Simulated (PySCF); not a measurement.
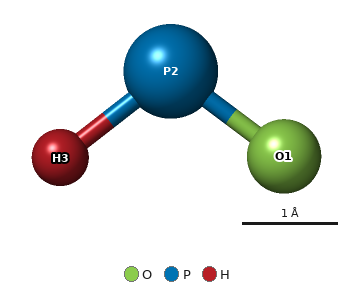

Figure 1. The input geometry of run 1 (ball-and-stick view, seen on its broad side; atoms are numbered from 1 in the order of the input).

## PHO: one change and its effect

System: PHO.
Method of run 1: TDDFT PBE0/aug-cc-pVDZ, vertical, gas phase, core orbitals frozen in the response (PySCF 2.14.0).

The geometry comes from this level: PBE0-D3(BJ)/def2-SVP. Text and figures count atoms from 1; the logs count them from 0 in places.

### Input, run 1
```
{"job": {"kind": "uv", "xc": "PBE0", "basis": "aug-cc-pVDZ"}, "charge": 0, "multiplicity": 1}
O      1.192176    -0.293743    -0.001135
P     -0.004908     0.602175    -0.026732
H     -1.164309    -0.313501     0.002767
```

The first line tells a small driver script what to run in PySCF; the rest is the geometry in Å.

Launched with:
```bash
OMP_NUM_THREADS=1 python <driver script> task.json out
```

Hardware: 1 CPU thread, shared host.

### Output (run 1)
```
coarse grid: 3336 points
cycle   1  E = -416.7791506966  dE =  2.473e-01  |g| = 8.210e-01  |ddm| = 3.143e+00
cycle   2  E = -415.4933312229  dE =  1.286e+00  |g| = 2.410e+00  |ddm| = 3.596e+00
cycle   3  E = -416.9325003180  dE = -1.439e+00  |g| = 5.012e-02  |ddm| = 2.714e+00
cycle   4  E = -416.9330362278  dE = -5.359e-04  |g| = 4.095e-02  |ddm| = 1.749e-01
cycle   5  E = -416.9334577463  dE = -4.215e-04  |g| = 1.242e-02  |ddm| = 5.162e-02
cycle   6  E = -416.9334910121  dE = -3.327e-05  |g| = 3.748e-03  |ddm| = 1.705e-02
cycle   7  E = -416.9334939727  dE = -2.961e-06  |g| = 6.668e-04  |ddm| = 4.065e-03
final grid: 28512 points
cycle   8  E = -416.9388846552  dE =  2.379e-06  |g| = 6.152e-03  |ddm| = 2.630e-02
cycle   9  E = -416.9388459723  dE =  3.868e-05  |g| = 1.493e-02  |ddm| = 2.181e-02
cycle  10  E = -416.9388921658  dE = -4.619e-05  |g| = 6.420e-04  |ddm| = 1.626e-02
cycle  11  E = -416.9388922828  dE = -1.170e-07  |g| = 5.268e-05  |ddm| = 1.631e-03
cycle  12  E = -416.9388922836  dE = -8.043e-10  |g| = 8.403e-06  |ddm| = 1.020e-04
converged SCF energy = -416.9388922836

Static polarisability (au): isotropic 28.221, principal 22.179 28.727 33.756

Singlet excitations
state   eV       nm        f      main configurations
  1   2.3180    534.9   0.00277   H->L 0.99
  2   5.3991    229.6   0.00839   H-1->L 0.98
  3   6.0283    205.7   0.01168   H->L+1 0.61, H->L+2 0.32
  4   6.4473    192.3   0.11119   H->L+2 0.67, H->L+1 0.30
  5   6.6819    185.6   0.00000   H-3->L 0.99
  6   6.9420    178.6   0.08096   H-2->L 0.80
  7   7.8826    157.3   0.03279   H->L+3 0.98
  8   7.9416    156.1   0.00458   H->L+4 0.99
  9   8.5993    144.2   0.07781   H->L+5 0.84
 10   9.0724    136.7   0.00783   H->L+6 0.71, H->L+7 0.25

Triplet excitations (Tamm-Dancoff, eV): 1.4084 3.9887 4.4242 5.3366
```

For run 2 the input was changed thus:
```diff
-"basis": "aug-cc-pVDZ"
+"basis": "aug-cc-pVTZ"
```

What does this change do to the results?

The total energy of run 2 is 25.8 kcal/mol lower, which measures the change of settings and not a stability. The HOMO goes from −7.58 to −7.64 eV. The dipole moment goes from 2.29 to 2.33 D. The lowest excitation goes from 2.32 to 2.36 eV. The strongest computed line goes from 6.45 to 8.23 eV (the strongest in each run, whichever transition that is). The SCF takes 13 iterations against 12. The basis functions go from 59 to 119.

### Output (run 2)
```
coarse grid: 3336 points
cycle   1  E = -416.8144894833  dE =  2.351e-01  |g| = 8.763e-01  |ddm| = 2.812e+00
cycle   2  E = -415.4181555129  dE =  1.396e+00  |g| = 2.538e+00  |ddm| = 2.957e+00
cycle   3  E = -416.9760359914  dE = -1.558e+00  |g| = 6.571e-02  |ddm| = 2.249e+00
cycle   4  E = -416.9770241832  dE = -9.882e-04  |g| = 5.053e-02  |ddm| = 1.748e-01
cycle   5  E = -416.9776272075  dE = -6.030e-04  |g| = 1.456e-02  |ddm| = 4.922e-02
cycle   6  E = -416.9776705699  dE = -4.336e-05  |g| = 4.100e-03  |ddm| = 1.297e-02
cycle   7  E = -416.9776739833  dE = -3.413e-06  |g| = 6.510e-04  |ddm| = 4.000e-03
final grid: 28512 points
cycle   8  E = -416.9799716398  dE = -9.527e-07  |g| = 7.815e-03  |ddm| = 2.595e-02
cycle   9  E = -416.9799188040  dE =  5.284e-05  |g| = 1.820e-02  |ddm| = 2.374e-02
cycle  10  E = -416.9799821259  dE = -6.332e-05  |g| = 1.266e-03  |ddm| = 1.747e-02
cycle  11  E = -416.9799824763  dE = -3.504e-07  |g| = 1.058e-04  |ddm| = 1.502e-03
cycle  12  E = -416.9799824791  dE = -2.785e-09  |g| = 1.493e-05  |ddm| = 1.460e-04
cycle  13  E = -416.9799824791  dE = -6.895e-11  |g| = 2.087e-06  |ddm| = 2.742e-05
converged SCF energy = -416.9799824791

Static polarisability (au): isotropic 28.771, principal 23.101 29.232 33.980

Singlet excitations
state   eV       nm        f      main configurations
  1   2.3577    525.9   0.00287   H->L 0.99
  2   5.3543    231.6   0.00796   H-1->L 0.98
  3   5.9596    208.0   0.00887   H->L+1 0.67, H->L+2 0.25
  4   6.4650    191.8   0.10117   H->L+2 0.73, H->L+1 0.22
  5   6.6078    187.6   0.00000   H-3->L 0.99
  6   6.8311    181.5   0.07440   H-2->L 0.78, H->L+1 0.09
  7   7.7672    159.6   0.02646   H->L+3 0.98
  8   7.8354    158.2   0.00399   H->L+4 0.99
  9   8.2298    150.7   0.10511   H->L+5 0.88
 10   8.6864    142.7   0.00255   H->L+6 0.97

Triplet excitations (Tamm-Dancoff, eV): 1.4377 3.9542 4.4055 5.2553
```

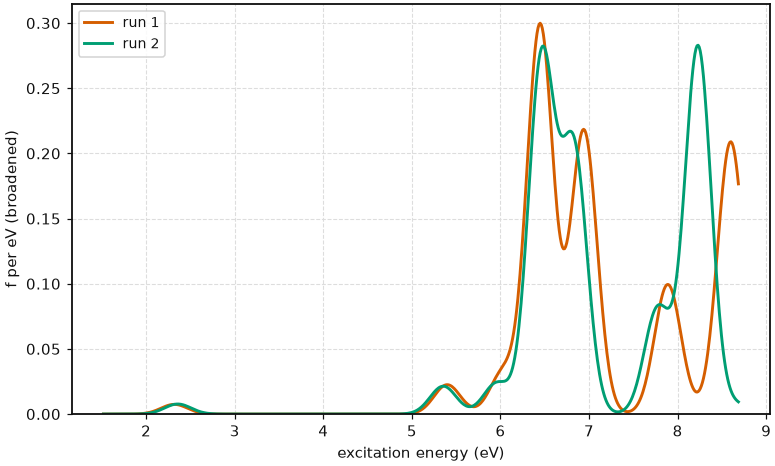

Figure 2. Absorption of the two runs from their computed states, each broadened by a Gaussian of 0.35 eV full width; the range ends where the shorter list of states ends.

### The two runs side by side

| quantity | run 1 | run 2 |
| --- | --- | --- |
| outcome | converged | converged |
| total energy (hartree) | −416.938892 | −416.979982 |
| HOMO (eV) | −7.58 | −7.64 |
| LUMO (eV) | −3.40 | −3.41 |
| dipole moment (D) | 2.29 | 2.33 |
| lowest excitation (eV) | 2.32 | 2.36 |
| SCF iterations | 12 | 13 |
| strongest computed line (eV) | 6.45 | 8.23 |
| basis functions | 59 | 119 |
| wall time (shared host) | 2.2 s | 4.2 s |

Hardware for the timed runs behind this: one thread of Arm Neoverse N1. The machines were shared with other jobs.
